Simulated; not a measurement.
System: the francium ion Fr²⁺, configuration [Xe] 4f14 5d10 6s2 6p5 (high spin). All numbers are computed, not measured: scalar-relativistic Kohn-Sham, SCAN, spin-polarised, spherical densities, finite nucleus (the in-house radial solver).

```
Z 87
configuration [Hg] 6p5
relativity scalar-relativistic
functional scan,scan
spin polarised
nucleus finite rms 5.6951 fm
c 137.035999084
```

Wanted: the radial spin density.

The curve integrates to 1 unpaired electron, held by 6p (+1). Its largest value, 0.685 electrons/bohr, lies near r = 1.9 bohr. Regions of the opposite sign hold 0.0044 electrons in all, from the polarisation of filled shells.

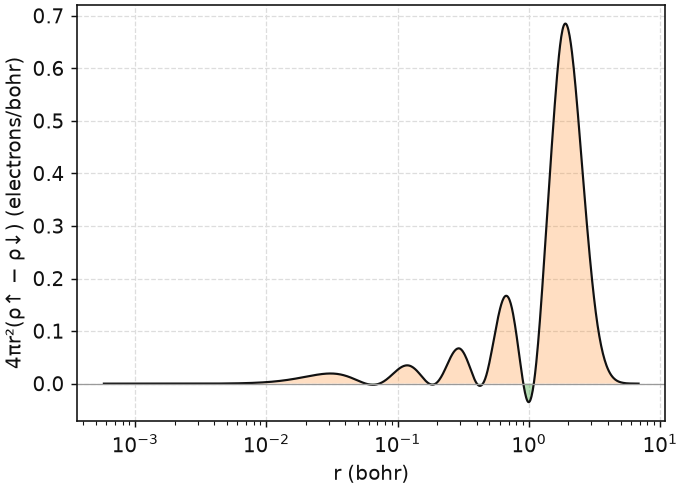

Run time: the run behind this took 0.38 s of wall time on one thread (processor not recorded).
